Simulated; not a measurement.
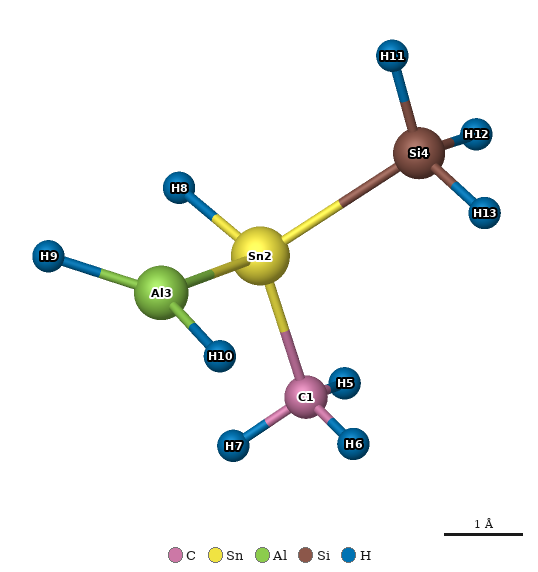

Starting structure of CH₉AlSiSn (coarse preliminary run). The picture is a ball-and-stick view, seen from a free direction.

The start comes from a force field.

These are results of RKS PBE-D4/def2-SVP, not measurements.

Input
```yaml
crystal:
  periodic: [false, false, false]
  atoms:
    - {symbol: C, position_ang: [-1.384500, 1.193700, 0.873100]}
    - {symbol: Sn, position_ang: [-0.371300, 0.057600, -0.577100]}
    - {symbol: Al, position_ang: [1.872400, 1.266300, -1.182100]}
    - {symbol: Si, position_ang: [0.200900, -2.185500, 0.408300]}
    - {symbol: H, position_ang: [-2.383200, 0.725000, 1.102700]}
    - {symbol: H, position_ang: [-0.813700, 1.368800, 1.773100]}
    - {symbol: H, position_ang: [-1.621800, 2.240700, 0.435900]}
    - {symbol: H, position_ang: [-1.300200, -0.108900, -2.027300]}
    - {symbol: H, position_ang: [2.213600, 1.716800, -2.632100]}
    - {symbol: H, position_ang: [2.977200, 1.556100, 0.004900]}
    - {symbol: H, position_ang: [0.855000, -3.006500, -0.546600]}
    - {symbol: H, position_ang: [-1.116700, -2.858000, 0.773500]}
    - {symbol: H, position_ang: [0.892700, -2.000700, 1.608500]}
basis:
  gaussian: {orbitals: def2-SVP}
hamiltonian: {xc: pbe, dispersion: d4}
relax: {f_tol: 0.03, max_steps: 200}
```

Predict the outcome.

Answer. The energy falls by 42.6 kJ/mol in 14 accepted moves (15 points after the start). The largest force component goes from 2.5 to 0.013 eV/Å. The line search rejected the trial step at point 14 of the run, counted from 0. The forces were under the threshold at step 4 (counted from 0), but the run went on from there. The atom that moves furthest after the best rigid fit is H9 (0.70 Å). Largest moves by element: H 0.70 Å, Al 0.14 Å, Sn 0.12 Å, Si 0.12 Å, C 0.11 Å. Among the contacts that change: Si4–H13 1.398 → 1.508 Å, Si4–H11 1.419 → 1.507 Å, C1–Sn2 2.102 → 2.190 Å, Sn2–Si4 2.516 → 2.599 Å. Bond angles that change, for instance: H11–Si4–H13 115.2° → 107.8°, Si4–Sn2–H8 111.4° → 106.0°, C1–Sn2–Al3 108.8° → 113.6°. Among other motions, groups turn about Sn2–Al3 by about 30°. The run took about 90 core-seconds on a shared host.

Final geometry:

```xyz
13

C    -1.4585    1.2412    0.9446
Sn   -0.3218    0.1667   -0.5876
Al    1.9901    1.3331   -1.2164
Si    0.1066   -2.2198    0.3486
H    -2.3615    0.6598    1.2109
H    -0.8294    1.3774    1.8446
H    -1.7634    2.2328    0.5597
H    -1.3710   -0.0390   -1.9599
H     2.6424    1.1706   -2.6746
H     2.7900    2.1752   -0.1058
H     0.8228   -3.0861   -0.6554
H    -1.1881   -2.8982    0.7179
H     0.9621   -2.1482    1.5883
```

After the run, drawn alike:

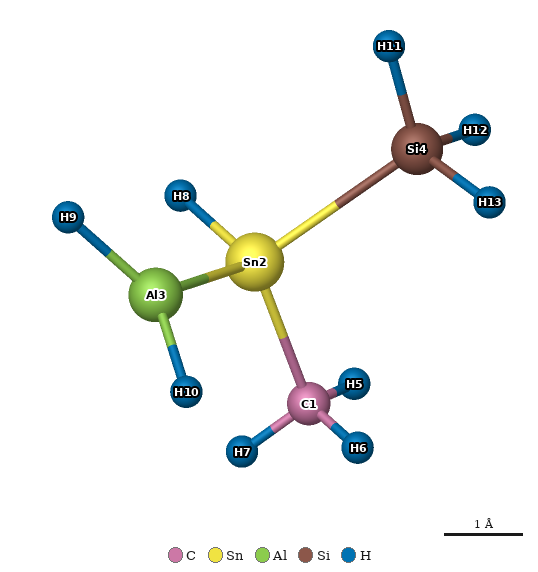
